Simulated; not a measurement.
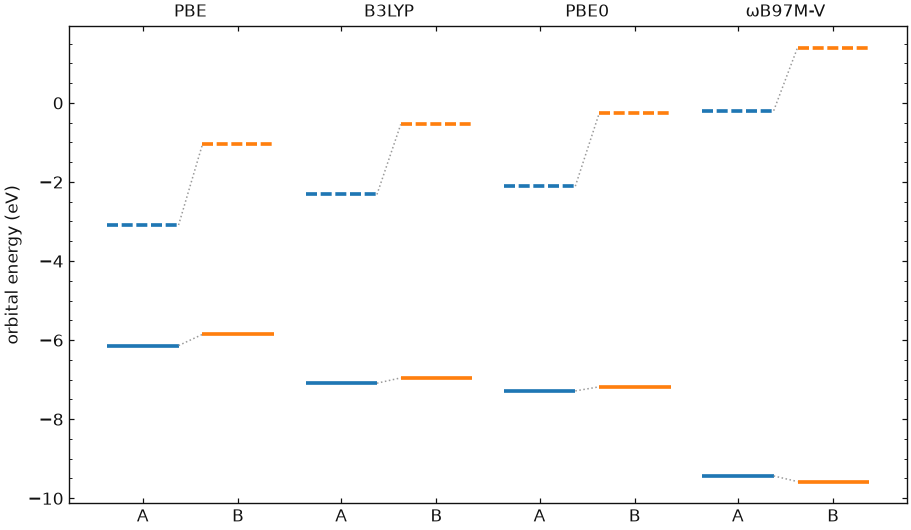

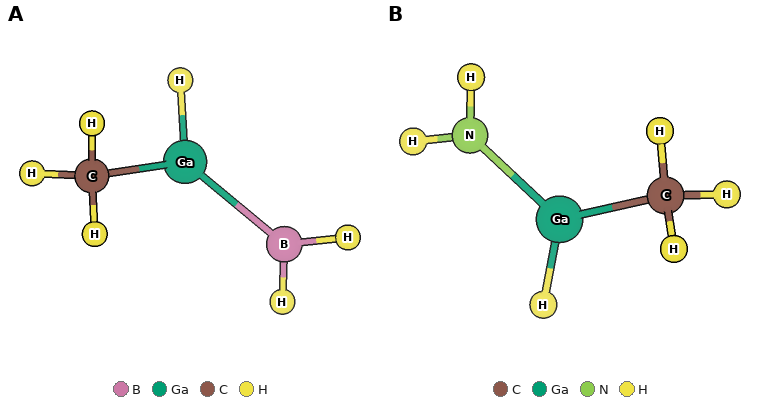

One change: A, CH₆BGa (SMILES [BH2][GaH][CH3]), becomes B, CH₆GaN (SMILES [CH3][GaH][NH2]). BH₂ on Ga is replaced by NH₂. HOMO (solid) and LUMO (dashed) computed in def2-TZVPP at PBE0-D4/def2-TZVP geometries, both minima by their frequencies, gas phase. Empty levels above zero depend strongly on the basis.

**What does the change do to HOMO and LUMO?**

PBE: the HOMO rises by 0.28 eV, the LUMO rises by 2.04 eV, and the separation goes from 3.05 to 4.80 eV. B3LYP: the HOMO rises by 0.14 eV, the LUMO rises by 1.77 eV, and the separation goes from 4.77 to 6.41 eV. PBE0: the HOMO rises by 0.10 eV, the LUMO rises by 1.84 eV, and the separation goes from 5.18 to 6.92 eV. ωB97M-V: the HOMO falls by 0.14 eV, the LUMO rises by 1.59 eV, and the separation goes from 9.24 to 10.97 eV.

**Do the functionals agree on the effect?**

Not on every direction; the HOMO shift lies between −0.14 and 0.28 eV and the LUMO shift between 1.59 and 2.04 eV, while the separations themselves differ by up to 6.2 eV between functionals.
